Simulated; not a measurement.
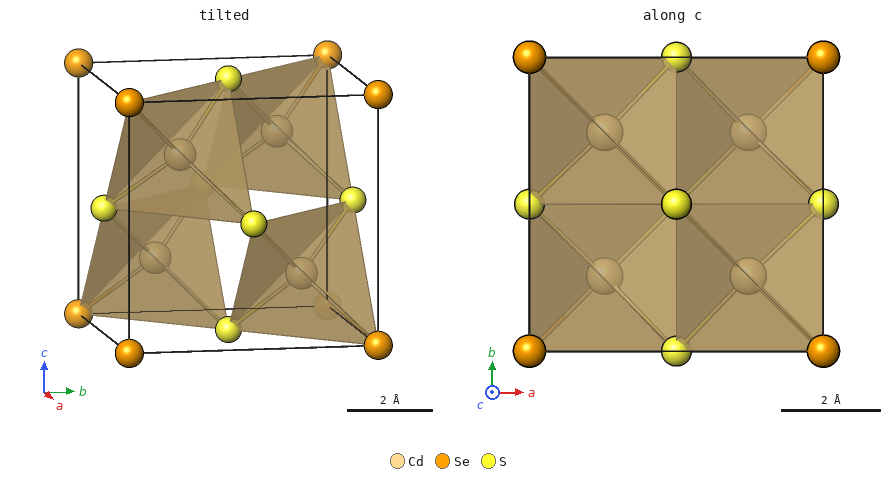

The image is a polyhedral drawing of a crystal, viewed slightly off an axis and along the c axis. The wireframe shows the conventional unit cell.

Cd4SeS3, space group P-43m (No. 215), a = 5.992 Å, b = 5.992 Å, c = 5.992 Å, α = 90.00°, β = 90.00°, γ = 90.00°. Source of the structure: a structure type filled with these elements by a generator (whether the compound takes this form wasn't checked). Earlier steps of the study may have refined or changed the cell and positions. The program was used for an electronic-structure calculation on it.

This one geometry was computed with an electronic-structure code (DFT, plane waves, PAW) at three levels of theory: PBE, r2SCAN and PBEsol.

Q: Which level gives the highest pressure at this volume, and what does that say about its equilibrium volume?

A: Highest: PBE (0.0 GPa), which points to the largest equilibrium volume. Lowest, with the smallest volume: PBEsol (-2.7 GPa). Levels within 0.5 GPa of each other can't be told apart.

Q: How does the band gap change with the level of theory?

A: PBEsol: a gap of 0.74 eV, direct; PBE: a gap of 0.87 eV, direct; r2SCAN: a gap of 1.32 eV, direct.

Q: Collect the results in a table.

A:
| level | cutoff (eV) | k-mesh of the run's cell | gap (eV) | pressure (GPa) |
| --- | --- | --- | --- | --- |
| PBE | 420 | 6×6×6 | 0.87 | 0.0 |
| r2SCAN | 500 | 6×6×6 | 1.32 | -1.4 |
| PBEsol | 420 | 6×6×6 | 0.74 | -2.7 |

Gaps are taken on the k-mesh, the band path or extra points of each run.

Wall-clock times with 8 atoms in the input: PBEsol single point, 67 s; PBE single point, 69 s; r2SCAN single point, 99 s. They ran on 4 threads of Arm Neoverse V1. Launch command: `dft run input.yaml --threads 4 --pin off --max-ram 8192MiB --backend cpu --events-out ev --progress --plain --runs-dir out`. Each time covers all that its run computed. The hosts were shared, so the times are rough. The program was a development build.
